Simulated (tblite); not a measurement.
# Al2H4S (SMILES [AlH2][S][AlH2]): GFN1-xTB

Aim: the energy change on altering one bond length of Al2H4S at GFN1-xTB, from 2 runs. 

The calculation is run with tblite 0.8.0.

16 further runs of the same task are left out: 16 set aside as unsound or not needed.

**1. The molecule**

Al2H4S has 7 atoms, charge 0, and is taken as a singlet. As SMILES, `[AlH2][S][AlH2]`. Geometry: a GFN2-xTB relaxation, a rough one for these elements and not checked as a minimum.

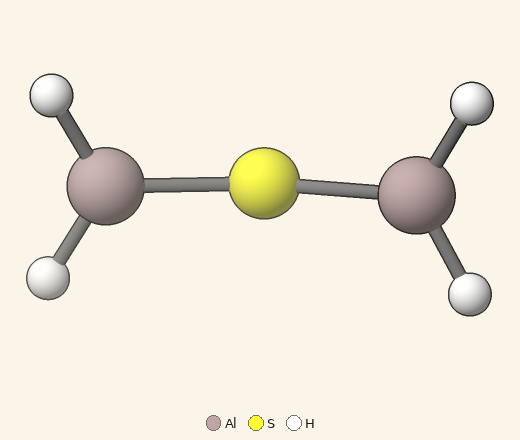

The structure, seen from a chosen angle (aluminium light grey, sulfur yellow, hydrogen white).

**2. Energy and gradient at GFN1-xTB**

Input file script.py:

```python
"""GFN1-xTB energy and gradient"""
import json
import numpy as np
from tblite.interface import Calculator
from tblite.interface import symbols_to_numbers

geometry = """
Al    -1.772540     0.471020    -1.070640
S     -0.235450    -0.294280     0.256850
Al     1.764580    -0.480580     1.080010
H     -2.061960    -0.246530    -2.396090
H     -2.608350     1.687080    -0.648770
H      2.261320     0.516790     2.135640
H      2.652400    -1.653510     0.643000
"""
lines = [l.split() for l in geometry.strip().splitlines()]
symbols = [l[0] for l in lines]
numbers = np.array(symbols_to_numbers(symbols))
positions = np.array([l[1:4] for l in lines], float) / 0.529177210903

xtb = Calculator("GFN1-xTB", numbers, positions, charge=0, uhf=0)
xtb.set("accuracy", 0.1)
xtb.add("spin-polarization", 1.0)
sp = xtb.singlepoint()

print(f"Total energy: {sp.get('energy') * 27.211386:.8f} eV")
eps = np.atleast_2d(sp.get("orbital-energies")) * 27.211386
occ = np.atleast_2d(sp.get("orbital-occupations"))
filled = occ.sum(axis=0) if eps.shape[0] == 1 else occ[0]
homo = np.nonzero(filled > 0.5)[0].max()
print("  MO   occupation   energy/eV")
for i in range(max(0, homo - 4), min(eps.shape[1], homo + 5)):
    print(f"{i + 1:4d} {filled[i]:10.4f} {eps[0, i]:12.4f}")
mu = sp.get("dipole") * 2.541746
print(f"|mu|: {np.linalg.norm(mu):.4f} D, components " + " ".join(f"{c:.4f}" for c in mu))
q = sp.get("charges")
g = sp.get("gradient")
print("atom     charge      dE/dx        dE/dy        dE/dz   (Eh/bohr)")
for i, s in enumerate(symbols):
    print(f"{s:<2}{i + 1:<3} {q[i]:9.4f} {g[i, 0]:12.7f} {g[i, 1]:12.7f} {g[i, 2]:12.7f}")
print(f"gradient norm {np.linalg.norm(g):.6f} Eh/bohr")
out = {k: np.asarray(sp.get(k)).tolist() for k in ("energy", "gradient", "charges", "dipole", "orbital-energies", "orbital-occupations")}
out.update(symbols=symbols, positions=(positions * 0.529177210903).tolist())
json.dump(out, open("results.json", "w"))
```

Run with:

```bash
$ python script.py
```

The log of the run:

```text
------------------------------------------------------------
  cycle        total energy    energy error   density error
------------------------------------------------------------
      1     -8.448765958387  -8.4865411E+00   2.7720245E-01
      2     -8.494957191054  -4.6191233E-02   1.2941562E-01
      3     -8.497537332367  -2.5801413E-03   4.9891881E-02
      4     -8.498133459015  -5.9612665E-04   1.1775465E-02
      5     -8.498240689365  -1.0723035E-04   3.5887034E-03
      6     -8.498266852539  -2.6163174E-05   1.9066387E-04
      7     -8.498266922631  -7.0091863E-08   1.7956881E-05
      8     -8.498266923221  -5.9070970E-10   1.2669493E-06
------------------------------------------------------------

 total:                                   0.012 sec
Total energy: -231.24962158 eV
  MO   occupation   energy/eV
   4     1.0000     -12.5316
   5     1.0000     -12.3221
   6     1.0000     -12.1836
   7     1.0000     -11.4264
   8     1.0000     -10.9492
   9     0.0000      -6.9471
  10     0.0000      -4.6117
  11     0.0000      -4.0095
  12     0.0000      -2.9878
|mu|: 0.6687 D, components 0.3460 0.4380 -0.3683
atom     charge      dE/dx        dE/dy        dE/dz   (Eh/bohr)
Al1      0.3675   -0.0056465    0.0022868   -0.0045616
S 2     -0.2739   -0.0027945   -0.0030680    0.0030057
Al3      0.3675    0.0069216   -0.0009859    0.0032498
H 4     -0.1151   -0.0017198    0.0017505   -0.0007556
H 5     -0.1155   -0.0011085    0.0001397   -0.0022012
H 6     -0.1155    0.0022212   -0.0010054    0.0000205
H 7     -0.1150    0.0021264    0.0008823    0.0012424
gradient norm 0.013004 Eh/bohr
```

It took 0.23 s on 1 thread of Intel Xeon at 2.70GHz, shared host.

**3. The distorted shape**

Input file script.py:

```python
# GFN1-xTB energy and gradient
import json
import numpy as np
from tblite.interface import Calculator

symbols = ["Al", "S", "Al", "H", "H", "H", "H"]
numbers = np.array([13, 16, 13, 1, 1, 1, 1])
positions = np.array([  # bohr
    [-3.631199, 0.324723, -2.621617],
    [-0.726520, -1.121484, -0.113025],
    [3.052989, -1.473540, 1.442522],
    [-4.178124, -1.031250, -5.126355],
    [-5.210651, 2.622743, -1.824398],
    [4.273275, 0.976592, 4.035775],
    [4.730725, -3.690057, 0.616693],
])

calculator = Calculator("GFN1-xTB", numbers, positions, charge=0, uhf=0)
calculator.set("accuracy", 0.1)
calculator.add("spin-polarization", 1.0)
sp = calculator.singlepoint()

print(f"Energy: {sp.get('energy') * 627.5095:.8f} kcal/mol")
eps = np.atleast_2d(sp.get("orbital-energies")) * 27.211386
occ = np.atleast_2d(sp.get("orbital-occupations"))
filled = occ.sum(axis=0) if eps.shape[0] == 1 else occ[0]
homo = np.nonzero(filled > 0.5)[0].max()
print(f"HOMO {eps[0, homo]:.4f} eV")
if homo + 1 < eps.shape[1]:
    print(f"LUMO {eps[0, homo + 1]:.4f} eV, gap {eps[0, homo + 1] - eps[0, homo]:.4f} eV")
mu = sp.get("dipole") * 2.541746
print(f"dipole: {np.linalg.norm(mu):.4f} D, components " + " ".join(f"{c:.4f}" for c in mu))
q = sp.get("charges")
g = sp.get("gradient")
print("atom     charge      dE/dx        dE/dy        dE/dz   (Eh/bohr)")
for i, s in enumerate(symbols):
    print(f"{s:<2}{i + 1:<3} {q[i]:9.4f} {g[i, 0]:12.7f} {g[i, 1]:12.7f} {g[i, 2]:12.7f}")
print(f"gradient norm {np.linalg.norm(g):.6f} Eh/bohr")
out = {k: np.asarray(sp.get(k)).tolist() for k in ("energy", "gradient", "charges", "dipole", "orbital-energies", "orbital-occupations")}
out.update(symbols=symbols, positions=(positions * 0.529177210903).tolist())
json.dump(out, open("results.json", "w"))
```

Run with:

```bash
$ python script.py
```

The log of the run:

```text
------------------------------------------------------------
  cycle        total energy    energy error   density error
------------------------------------------------------------
      1     -8.423379263333  -8.4558070E+00   2.7361136E-01
      2     -8.471521313258  -4.8142050E-02   1.2339614E-01
      3     -8.474065682678  -2.5443694E-03   5.1384019E-02
      4     -8.475160834761  -1.0951521E-03   1.2817398E-02
      5     -8.475287701605  -1.2686684E-04   2.5138365E-03
      6     -8.475297123693  -9.4220879E-06   3.2917960E-04
      7     -8.475297337377  -2.1368364E-07   3.0884338E-05
      8     -8.475297338370  -9.9366915E-10   6.1077396E-06
      9     -8.475297338377  -6.3007377E-12   1.8199881E-06
------------------------------------------------------------

 total:                                   0.013 sec
Energy: -5318.32959516 kcal/mol
HOMO -11.0878 eV
LUMO -7.7786 eV, gap 3.3092 eV
dipole: 1.6671 D, components -0.2782 -0.5806 -1.5378
atom     charge      dE/dx        dE/dy        dE/dz   (Eh/bohr)
Al1      0.3731   -0.0046809    0.0008659   -0.0043111
S 2     -0.2587   -0.0045955   -0.0020963    0.0023895
Al3      0.3406   -0.0005078   -0.0261704   -0.0207579
H 4     -0.1120   -0.0022087    0.0020554   -0.0012107
H 5     -0.1129   -0.0011425    0.0001994   -0.0022123
H 6     -0.1488    0.0130716    0.0254011    0.0270078
H 7     -0.0812    0.0000638   -0.0002551   -0.0009054
gradient norm 0.052457 Eh/bohr
```

Run time: 0.27 s. Hardware: 1 thread of Intel Xeon at 2.70GHz, shared host.

**4. What came out**

Level: GFN1-xTB.

| quantity | value |
| --- | --- |
| first shape: total energy | -8.49827 Eh |
| first shape: dipole moment | 0.67 D |
| first shape: HOMO energy | -10.95 eV |
| first shape: LUMO energy | -6.95 eV |
| first shape: HOMO–LUMO gap | 4.00 eV |
| first shape: largest force on an atom | 0.396 eV/Å |
| distorted shape: total energy | -8.47530 Eh |
| distorted shape: dipole moment | 1.67 D |
| distorted shape: HOMO energy | -11.09 eV |
| distorted shape: LUMO energy | -7.78 eV |
| distorted shape: HOMO–LUMO gap | 3.31 eV |
| distorted shape: largest force on an atom | 2.022 eV/Å |
| energy change with the Al3–H6 bond stretched from 1.535 to 1.995 Å | 0.625 eV |

What this shows: With the Al3–H6 bond stretched from 1.535 to 1.995 Å the energy rises by 0.63 eV (60.3 kJ/mol). The first shape isn't relaxed at this level, so the change isn't measured from a minimum. The largest force (first shape) is 0.40 eV/Å: the shape isn't a stationary point for this species at this level. Mulliken charges (first shape) run from -0.27 on S2 to +0.37 on Al3.
